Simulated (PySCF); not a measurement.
# C5H5, charge +1, SMILES `C1=C[CH+]C=C1`: electronic structure

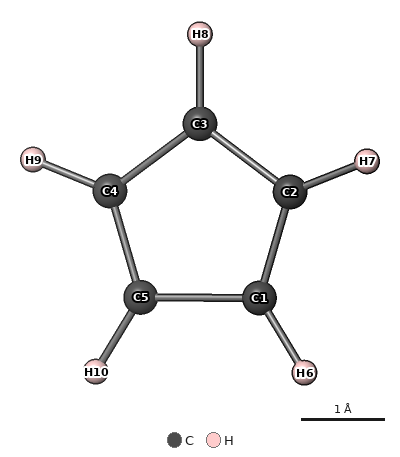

The molecule, with its atoms numbered as below. No frequency check shows the geometry to be a minimum.

Cartesian coordinates (Å):

```
C1      -0.7776    0.9374    0.0000
C2      -1.1795   -0.3500    0.0000
C3       0.0004   -1.1715    0.0000
C4       1.1796   -0.3493    0.0000
C5       0.7770    0.9379    0.0000
H6      -1.3665    1.8392    0.0000
H7      -2.1865   -0.7264    0.0000
H8       0.0008   -2.2546    0.0000
H9       2.1869   -0.7251    0.0000
H10      1.3653    1.8400    0.0000
```

### 1. Excited states

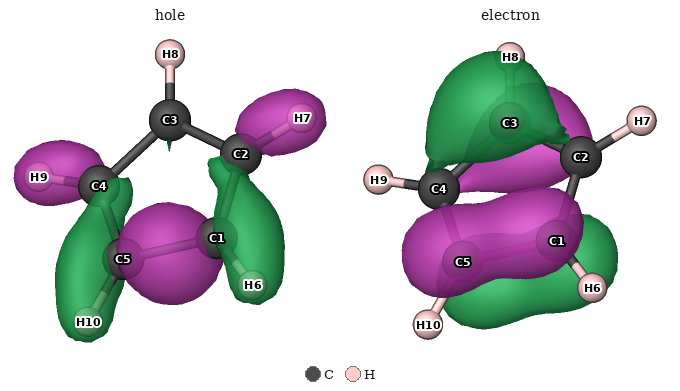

Leading natural transition orbital pair of S₂ (TDA singlet states); the surfaces enclose about 70 % of each orbital's density.

Method: LC-wPBE/aug-cc-pVDZ; geometry: GFN2-xTB; program: PySCF. This is a single-reference result, which may miss multireference character in this system.

**What kind of excitation is it, and where does it lie?**

4.41 eV (281 nm), f = 0.000 (dark), σ → π*; the leading pair carries 99 %; hole on C1 and C5 (28 % each), C2 and C4 (10 % each) and H6, H7, H9 and H10 (5 % each), electron on C3 (32 %), C1 and C5 (22 % each) and C2 and C4 (7 % each); their centroids lie 0.6 Å apart. In canonical orbitals it is mainly HOMO−1 → LUMO (98 %). The HOMO–LUMO gap is 7.19 eV.

### 2. Localised orbitals

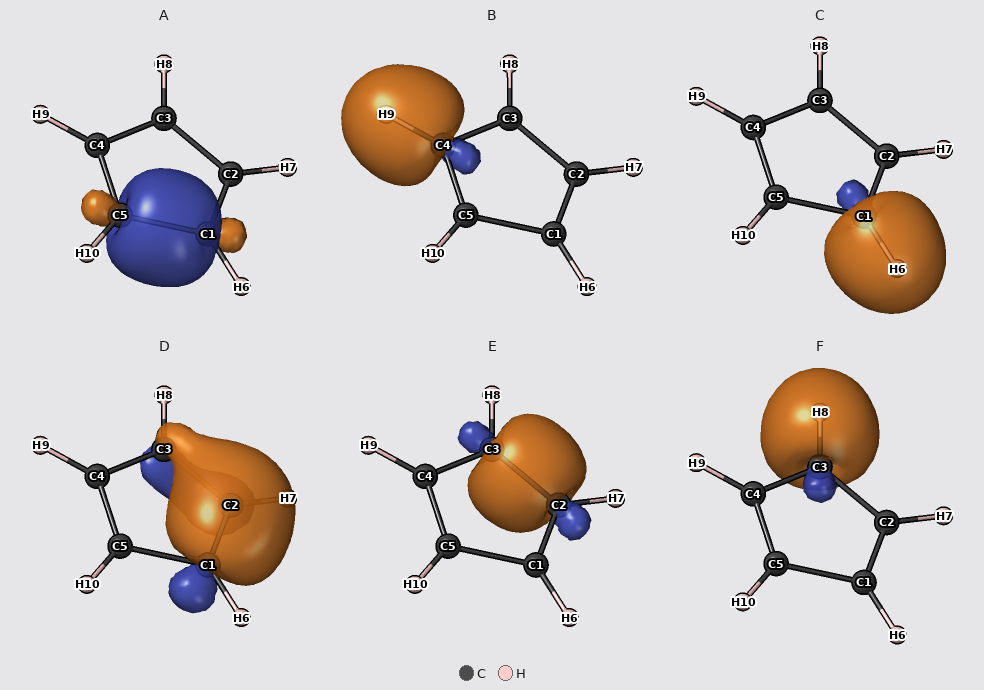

Localised orbitals, occupied; each surface holds about 85 % of the orbital's density. Energies are diagonal elements of the Fock matrix.

Method: ωB97X/aug-cc-pVDZ; geometry: GFN2-xTB; program: PySCF.

**Identify each orbital.**

By panel:
- A: σ bond C5–C1 (C5 49 %, C1 49 %; −24.2 eV)
- B: σ bond C4–H9 (C4 58 %, H9 41 %; −22.7 eV)
- C: σ bond C1–H6 (C1 59 %, H6 40 %; −23.3 eV)
- D: bent (banana) bond C2–C1 (C2 50 %, C1 43 %, C3 6 %; −22.0 eV)
- E: σ bond C3–C2 (C3 52 %, C2 47 %; −25.6 eV)
- F: σ bond C3–H8 (C3 60 %, H8 40 %; −24.2 eV)

**Which localisation scheme gives orbitals like these: Pipek–Mezey, IBO or Foster–Boys?**

Foster–Boys: it mixes σ and π into equivalent bent bonds, while the other two keep them apart.

### 3. Magnetic shielding

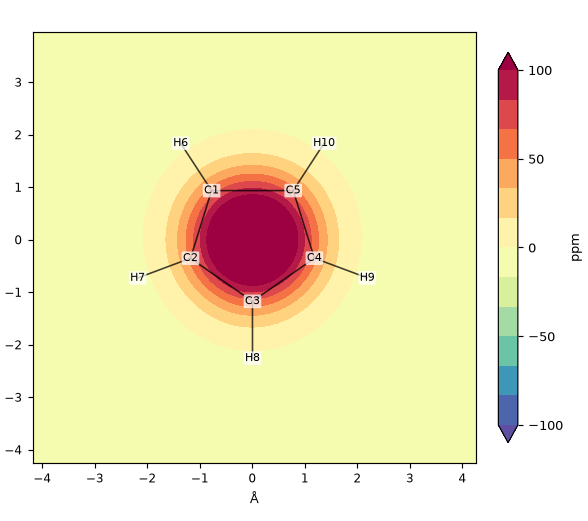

NICSzz (the component normal to the ring) 1.7 Å above the plane of the 5-membered ring C1/C2/C3/C4/C5; GIAO shieldings; atoms are projected onto the map; negative values mean shielding.

PySCF calculation, PBE/def2-SVP, gas phase; geometry: GFN2-xTB. This is a single-reference result, which may miss multireference character in this system.

**Classify the ring and give its NICS values.**

It is strongly paratropic (antiaromatic): NICS(0) = +171.7, NICS(1) = +134.7, NICS(1)zz = +410.0 ppm.

**What absolute proton shieldings does the same calculation give?**

From 29.4 ppm (H8) to 34.0 ppm (H7 and H9).

The PySCF runs shown took 8.4 min, 20 s and 20 s on 1 thread of Arm Neoverse V1, with other jobs on the host.
